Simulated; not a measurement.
# Honeycomb AlN monolayer in a perpendicular field, part 2 of 2

What dipole does a perpendicular field induce in the honeycomb AlN monolayer, and does the gap follow? A positive field points along +c.

Plane-wave DFT, PBE-D3(BJ), built-in PAW (set soft_1); PAW set soft_1.

So far, gap on the k-mesh (eV): step 2 (relaxation) 2.92.

## 3. Single point, field 0

A sawtooth potential applies the field, turning back in the middle of the vacuum. With the dipole correction the typed value is the field outside the slab. The induced dipole is small, so the SCF threshold is tight.

The cell differs from the one that the last finished run ended in (c 31.000 → 18.000 Å).

Input file input.yaml:

```yaml
crystal:
  lattice:
    - [3.1211210065, 0.0, 0.0]
    - [-1.5605605033, 2.7029700799, 0.0]
    - [0.0, 0.0, 18.0]
  atoms:
    - { symbol: "N", position: [0.6666666667, 0.3333333333, 0.5] }
    - { symbol: Al, position: [0.3333333333, 0.6666666667, 0.5] }
kpoints:
  mp_grid: { grid: [18, 18, 1] }
  band_path:
    path: [[0, 0, 0], [0.5, 0, 0], [0.33333333, 0.33333333, 0], [0, 0, 0]]
    npoints: 16
hamiltonian:
  xc: pbe
  dispersion: d3bj
  pseudopotentials: { kind: paw, paw: { folder: soft_1 } }
scf:
  occupations: { method: fermi_dirac, width: 0.02585 }
  convergence: { dr2_threshold: 1.0e-10 }
efield:
  axis: 3
  dipole_correction: true
  ramp_position: 0.97
  ramp_width: 0.06
  amplitude: 0
output:
  dos: { projected: true, e_range: [-6, 5] }
  write_potential: true
  write_density: true
  volumetric_format: npy
  elf: true
```

Launch:

```sh
$ dft run input.yaml --threads 2 --pin off --max-ram 3072MiB --backend cpu --events-out ev --progress --plain --runs-dir out
```

Numbers of over 12 decimals in the logs are rounded to 6 here.

Output:

```text
[...]
Crystal: 2 atoms, lattice volume = 151.853 Å³
Basis set: ecut = 420 eV, 2941 PW (Γ)
Bands: 8, of which v1, the nominal top of the filled ones, is band 4 counted from 1 (3 counted from 0)
Symmetry: 6 space group operations
k-points: 37 of 324 (time reversal used)
[...]
SCF iter   1: F=—  HF=-927.323272 eV  |F-HF|=—  |Δ(HF+E_count)|=         —  Δρ=7.81e-2  dr2=1.29e1  ethr=3.10e-3  p=0.000 e·Å  D=1.16e-15 V/Å  ΔV_dip=-0.00 eV  dr2_dipole=2.86e-11  V_vac-E_F(+/−)=8.81/8.81 eV  ⟨swp⟩=6.8  Hψ=2937  notcnv=0
efield: sawtooth ramp at fractional position 0.9700 (set: `efield.ramp_position`, or a place that a band, a saddle search or an elastic batch's reference lends), width 0.0600; the density the first Hamiltonian is built on has a dipole p = 0.000 e·Å; the dipole correction subtracts the counter field D = 1.16e-15 V/Å, which shifts the + side's vacuum level by -0.00 eV against the − side's; the planar-averaged density in the ramp window peaks in size at 1.9e-6 e/Å³
[...]
SCF iter   2: F=—  HF=-924.397442 eV  |F-HF|=—  |Δ(HF+E_count)|=    2.93e0  Δρ=5.47e-2  dr2=3.52e0  ethr=3.10e-3  p=0.000 e·Å  D=4.13e-6 V/Å  ΔV_dip=-0.00 eV  dr2_dipole=7.99e-11  V_vac-E_F(+/−)=3.38/3.38 eV  ⟨swp⟩=4.1  Hψ=1277  notcnv=0
[...]
SCF iter  10: F=-923.425075 eV  HF=-923.425075 eV  |F-HF|=5.53e-11  |Δ(HF+E_count)|=   2.37e-9  Δρ=4.05e-7  dr2=9.07e-11  ethr=1.25e-12  p=-0.000 e·Å  D=-1.61e-7 V/Å  ΔV_dip=0.00 eV  dr2_dipole=1.92e-13  V_vac-E_F(+/−)=3.84/3.84 eV  ⟨swp⟩=2.7  Hψ=1488  notcnv=0
SCF 1 converged in 10 iterations: F = -923.425075 eV  dr2 = 9.07e-11
[...]
NSCF: frozen V_eff on 49 k-points
efield: sawtooth ramp at fractional position 0.9700 (kept from the solve that this one continues, or follows in the run), width 0.0600; the density the first Hamiltonian is built on has a dipole p = -0.000 e·Å; the dipole correction subtracts the counter field D = -1.61e-7 V/Å, which shifts the + side's vacuum level by +0.00 eV against the − side's; the planar-averaged density in the ramp window peaks in size at 2.5e-6 e/Å³
WARN: The output density's exchange-correlation potential varies sharply where the density is thin. Do not read a vacuum level from v_tot or v_xc, or from such a field of the output density. On a cell that repeats whose density bears no net charge and no dipole along the vacuum's axis use v_es (v_loc + v_h of the components); under efield.dipole_correction with no amplitude use v_es + v_field, which holds any externa [...]
SCF converged after 10 iterations
Free energy (F): -923.425075 eV
[...]
Internal energy: -923.425075 eV  (E = F + TS)
E sigma→0 (E₀):  -923.425075 eV
Fermi energy:    -2.135057 eV
Dipole field:    D = 0.000001 V/Å  (p = 0.000000 e·Å, saw-weighted, corrected)
Work function:   Φ+ = 3.8403 eV   Φ− = 3.8402 eV
Levels:          The Fermi level and band energies are counted from a zero that moves with the ramp; work functions are not
[...]
--- Band table (eV; the first three rows and the last of 37) ---
[...]
```

It took 8.2 s on 2 threads of Arm Neoverse N1, shared host; peak memory 0.4 GiB; 16 s of CPU time.

Numbers from this step:

```yaml
dipole_along_the_normal: 4.33e-7 e·Å
gap_along_the_path: 2.920 eV
smallest_direct_gap_along_the_path: 3.628 eV
ionisation_energy_upper_face: 5.320 eV
electron_affinity_upper_face: 2.399 eV
gap_the_smaller_of_path_and_mesh: 2.920 eV
```

Running mean over a fixed 2.7 Å (it still follows the layers) of the planar mean; the ramp of the sawtooth is left out. Electron's electrostatic potential energy less the Fermi level against z:

```csv
z (Å),electron's electrostatic potential energy less the Fermi level (eV)
3,3.84
4,3.84
5,3.84
6,3.78
7,2.78
8,-1.78
9,-3.55
10,-1.78
11,2.78
12,3.78
13,3.84
14,3.84
15,3.84
```

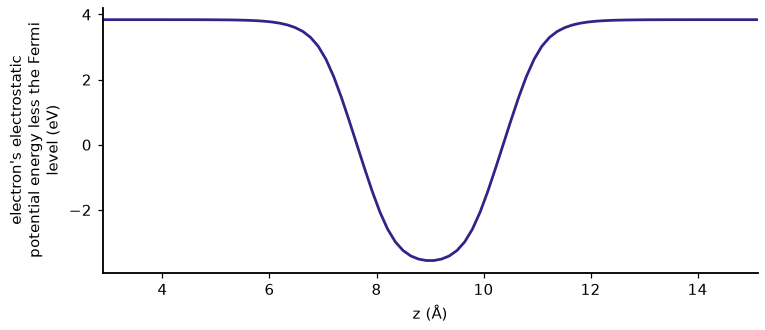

Electron's electrostatic potential energy less the Fermi level against z.

The density of states has structure finer than the step of the table below, so its rows give means over 0.5 eV, whole bins alone (the curve runs from -6 to 3.43 eV). Peaks (eV: height): -5.64: 1.82, -3.46: 1.84, -3.22: 3.78, -2.99: 4.44, -2.77: 2.22, -2.64: 3.08, -1.78: 4.47.

Density of states against energy, zero at the Fermi level of the run, which the smearing sets inside the gap; means over each step:

```csv
energy (eV),density of states (states/eV a cell)
-5.5,1.15
-5.0,0.538
-4.5,0.616
-4.0,0.716
-3.5,1.31
-3.0,2.32
-2.5,1.96
-2.0,1.56
-1.5,0.736
-1.0,0
-0.5,0
0.0,0
0.5,0
1.0,0
1.5,0.112
2.0,0.254
2.5,0.308
3.0,0.353
```

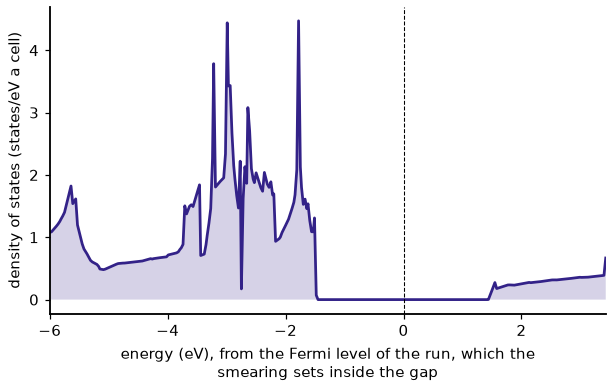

Density of states, plotted against energy.

The projected DOS per atom has structure finer than the step of the table below, so its rows give means over 0.5 eV, whole bins alone (the curve runs from -5.96 to 3.4 eV). Peaks (eV: height): -5.60: 0.922, -3.53: 0.802, -2.99: 1.57, -2.63: 1.23, -1.82: 1.07.

Layers: AlN from below. Table of projected DOS per atom by energy from the Fermi level; means over each step:

| energy from the Fermi level (eV) | projected DOS per atom (states/eV) |
| --- | --- |
| -5.5 | 0.585 |
| -5.0 | 0.268 |
| -4.5 | 0.306 |
| -4.0 | 0.366 |
| -3.5 | 0.665 |
| -3.0 | 1.11 |
| -2.5 | 0.945 |
| -2.0 | 0.717 |
| -1.5 | 0.369 |
| -1.0 | 0 |
| -0.5 | 0 |
| 0.0 | 0 |
| 0.5 | 0 |
| 1.0 | 0 |
| 1.5 | 0.0410 |
| 2.0 | 0.0897 |
| 2.5 | 0.106 |
| 3.0 | 0.120 |

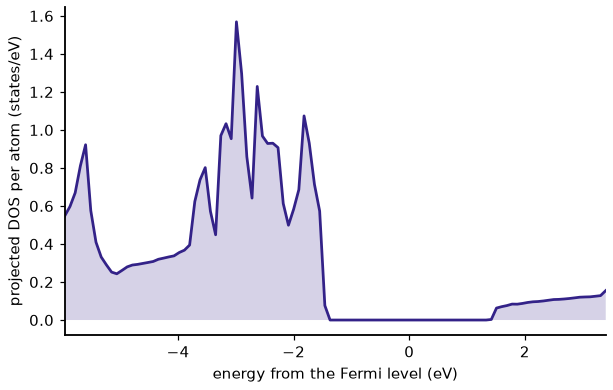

Projected DOS per atom against energy from the Fermi level.

Electronic bands along the path, in eV, zero at the Fermi level of the run, which the smearing sets inside the gap:

| point | band 2 | band 3 | band 4 | band 5 | band 6 | band 7 | band 8 |
| --- | --- | --- | --- | --- | --- | --- | --- |
| Γ | -3.74 | -2.19 | -2.19 | 1.44 | 3.41 | 3.81 | 4.81 |
| M | -6.31 | -2.92 | -1.77 | 3.86 | 4.69 | 6.86 | 8.07 |
| K | -5.30 | -5.08 | -1.48 | 4.58 | 6.64 | 6.83 | 7.69 |
| Γ | -3.74 | -2.19 | -2.19 | 1.44 | 3.41 | 3.81 | 4.81 |

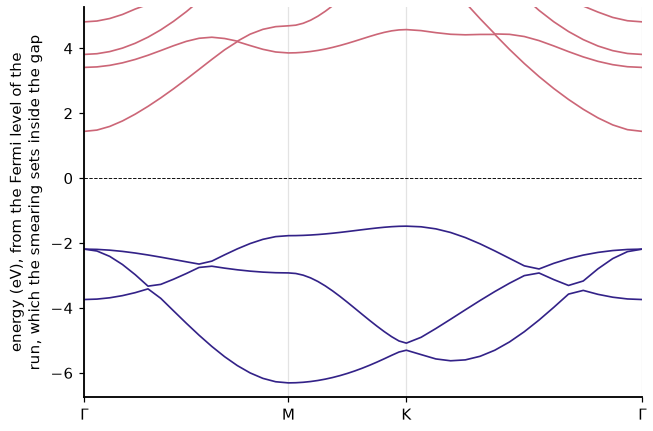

Electronic bands along the path; lines of filled and empty bands in two colours.

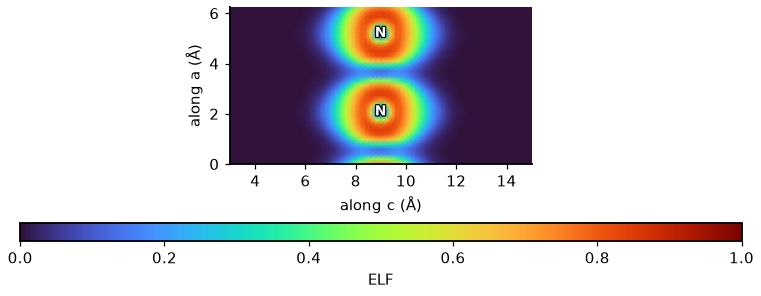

ELF in the ca plane at fractional y = 0.333, with atoms of N within 0.2 Å of it. It is the smooth field of the valence electrons, not physical close to the nuclei. The far vacuum is left out of the map.

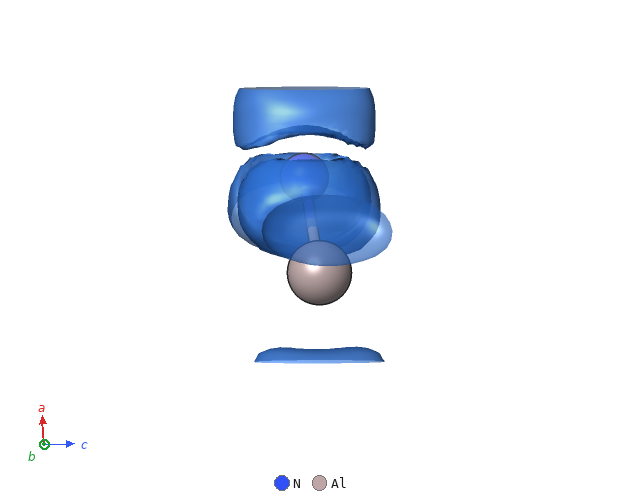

Surface of ELF = 0.81.

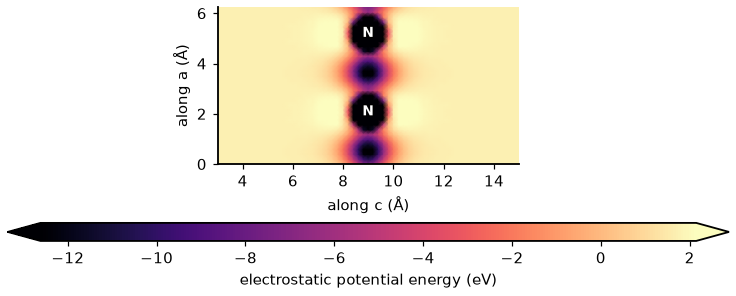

Electrostatic potential energy in the ca plane at fractional y = 0.333, with atoms of N within 0.2 Å of it. With pseudopotentials it is smooth inside the atoms' cores, unlike the true potential. The far vacuum is left out of the map.

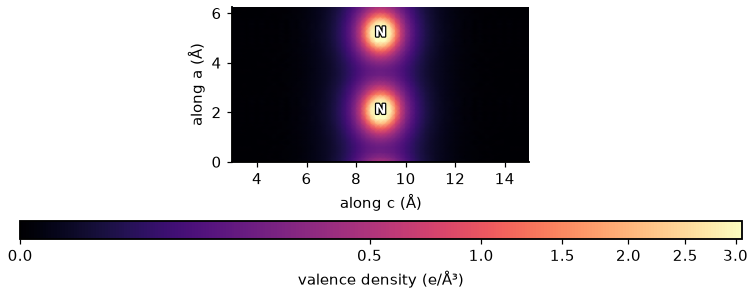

Valence density in the ca plane at fractional y = 0.333, with atoms of N within 0.2 Å of it. It is the smooth field of the valence electrons, not physical close to the nuclei. The colour scale is stretched toward low values. The far vacuum is left out of the map.

The gap is 2.92 eV, with the valence edge 5.32 eV and the conduction edge 2.40 eV under the upper vacuum level.

## 4. Atoms held, field 0.1 V/Å

Changes to input.yaml since step 3:

```diff
@@ -23,7 +23,6 @@
   dipole_correction: true
-  ramp_position: 0.97
-  ramp_width: 0.06
-  amplitude: 0
+  ramp_position: 0.9394
+  ramp_width: 0.1211
+  amplitude: 0.1
 output:
-  dos: { projected: true, e_range: [-6, 5] }
   write_potential: true
@@ -31,2 +30 @@
   volumetric_format: npy
-  elf: true
```

Output:

```text
[...]
Crystal: 2 atoms, lattice volume = 151.853 Å³
Basis set: ecut = 420 eV, 2941 PW (Γ)
Bands: 8, of which v1, the nominal top of the filled ones, is band 4 counted from 1 (3 counted from 0)
Symmetry: 6 space group operations
k-points: 37 of 324 (time reversal used)
[...]
SCF converged after 11 iterations
Free energy (F): -923.425711 eV
[...]
Internal energy: -923.425711 eV  (E = F + TS)
E sigma→0 (E₀):  -923.425711 eV
Fermi energy:    -2.137846 eV
Dipole field:    D = 0.015145 V/Å  (p = 0.012709 e·Å, saw-weighted, corrected)
Work function:   not extracted (applied field tilts the vacuum); planar V_es + V_field profile in the machine report
[...]
--- Band table (eV; the first three rows and the last of 37) ---
[...]
```

Run time: 8.2 s. Hardware: 2 threads; peak memory 0.37 GiB.

The dipole is 0.0127 e·Å, and the gap 2.916 eV.

## 5. Atoms held, field -0.1 V/Å

Changes to input.yaml since step 4:

```diff
@@ -25,3 +25,3 @@
   ramp_width: 0.1211
-  amplitude: 0.1
+  amplitude: -0.1
 output:
```

Output:

```text
[...]
Crystal: 2 atoms, lattice volume = 151.853 Å³
Basis set: ecut = 420 eV, 2941 PW (Γ)
Bands: 8, of which v1, the nominal top of the filled ones, is band 4 counted from 1 (3 counted from 0)
Symmetry: 6 space group operations
k-points: 37 of 324 (time reversal used)
[...]
Free energy (F): -923.425711 eV
[...]
Internal energy: -923.425711 eV  (E = F + TS)
E sigma→0 (E₀):  -923.425711 eV
Fermi energy:    -2.137999 eV
Dipole field:    D = -0.015145 V/Å  (p = -0.012709 e·Å, saw-weighted, corrected)
Work function:   not extracted (applied field tilts the vacuum); planar V_es + V_field profile in the machine report
[...]
--- Band table (eV; the first three rows and the last of 37) ---
[...]
[key lines of the parts left out:]
SCF converged after 11 iterations
```

Wall time 8.3 s (2 threads); peak memory 0.37 GiB.

The dipole is -0.0127 e·Å, and the gap 2.916 eV.

## 6. Response, atoms held

This step: plane-wave DFT, PBE-D3(BJ), built-in PAW (set soft_1); response to a field along the normal, atoms held; PAW set soft_1.

The dipoles give the slope, and the difference of two potentials shows where the field is screened.

Numbers from this step:

| Item | Value |
| --- | --- |
| equivalent conductor thickness p/(ε₀AE) | 2.726 Å |
| distance between the outer atoms | 0 Å |

The dipole of the cell by applied field:

```
applied field (V/Å)  dipole of the cell (e·Å)
            -0.1000                   -0.0127
             0.0000                    4.3e-7
             0.1000                    0.0127
```

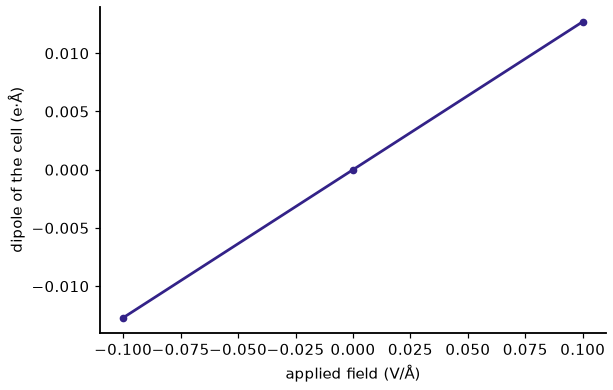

Dipole of the cell against applied field.

Local field over the applied field, running mean. From the potentials at -0.1 and 0.1 V/Å; running mean over 2.5 Å. The local field over applied field by z:

```csv
z (Å),local field over applied field
5,0.994
6,0.949
7,0.737
8,0.380
9,0.161
10,0.380
11,0.737
12,0.949
13,0.994
```

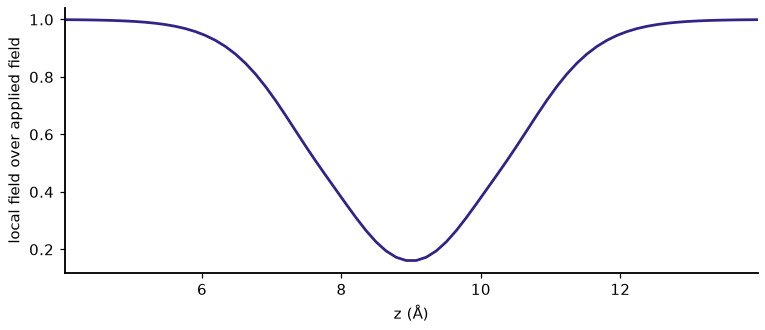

Local field over applied field, plotted against z.

Electrons, planar mean, per unit field. Induced electron density against z:

```
z (Å)  induced electron density (e/Å³ per V/Å)
  4.5                                   8.6e-6
  5.0                                   2.8e-5
  5.5                                   8.6e-5
  6.0                                   2.5e-4
  6.5                                   6.5e-4
  7.0                                  0.00158
  7.5                                  0.00314
  8.0                                  0.00392
  8.5                                   9.4e-4
  9.0                                        0
  9.5                                  -9.4e-4
 10.0                                 -0.00392
 10.5                                 -0.00314
 11.0                                 -0.00158
 11.5                                  -6.5e-4
 12.0                                  -2.5e-4
 12.5                                  -8.6e-5
 13.0                                  -2.8e-5
 13.5                                  -8.6e-6
```

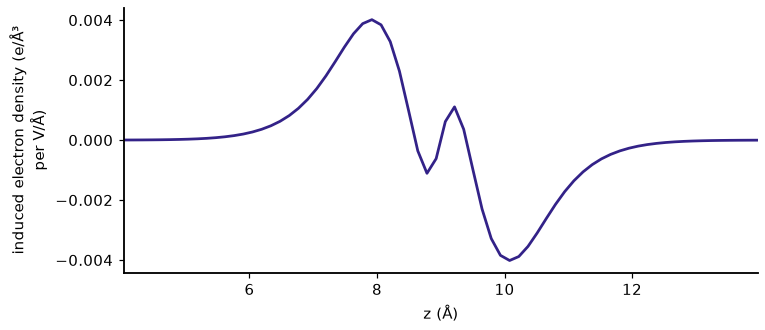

Induced electron density, plotted against z.

The smaller of the gaps on the path and on the k-mesh, counted as 0 under 0.03 eV. The gap stays at 2.92 eV for applied field from -0.1 to 0.1 V/Å.

By hand: between -0.1 and 0.1 V/Å the dipole changes by 0.02542 e·Å, a slope of 0.1271 e·Å²/V. A perfect conductor of thickness t has p = ε₀AEt, so t = 180.95 × 0.1271 / 8.436 = 2.73 Å (e/ε₀ = 180.95 V·Å, A in Å²).

The induced dipole is that of a conductor 2.73 Å thick.

## 7. Outcome

```json
{
 "gap without field": "2.92 eV",
 "ionisation energy, upper face": "5.32 eV",
 "electron affinity, upper face": "2.40 eV",
 "equivalent conductor thickness, atoms held": "2.73 Å"
}
```

The induced dipole equals that of a perfect conductor 2.73 Å thick, for a flat layer of atoms; an out-of-plane ε follows only once a thickness t is chosen, by 1 − 1/ε = 2.73 Å / t. The gap stays within 0.01 eV of 2.92 eV over the fields run, up to 0.1 V/Å in size. Semilocal functionals give gaps that are too small, and excitons are not included.

[Logs are printed without paths, hosts, clocks, repeated set-up lines and the standing remarks that a program may print on its own settings, such as how far it seeks lower states.]

[Hosts, paths, dates, database ids (printed as entryN), source tags and the programs' standing remarks are cut or masked in the printed files.]

[Maps of the electrostatic potential energy from the program leave out the sawtooth potential of an applied field or a dipole correction, so their vacuum need not be flat; planar profiles and work functions include it.]
